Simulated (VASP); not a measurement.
# Density of states by layer: Pt(110)

A slab of 7 layers with Pt(110) faces, not relaxed. An r²SCAN calculation by VASP (a plane-wave cutoff of 300 eV and 11 × 15 × 1 k-points). The map gives each layer's density of states an atom. Energies come in steps of 0.2 eV.

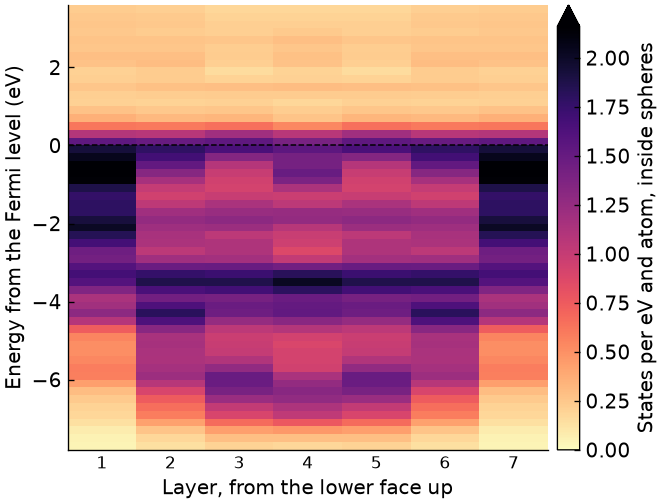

The filled d states are spread less widely at the surface: their standard deviation is 1.6 eV there and 2.1 eV in the middle. Atoms with fewer neighbours have narrower bands, which is what this shows. The centre of the filled d band lies 1.1 eV higher in the outermost layers. Real Pt(110) surfaces reconstruct, so theirs may differ. Spin–orbit coupling is left out.

Cost of the run (VASP, SCF, bands and DOS, r2SCAN, Pt, 7 atoms, k-mesh 11×15×1, cutoff 300 eV): 23 min of wall time on 2 MPI ranks of AMD EPYC 7R43 (Zen 3), shared host.
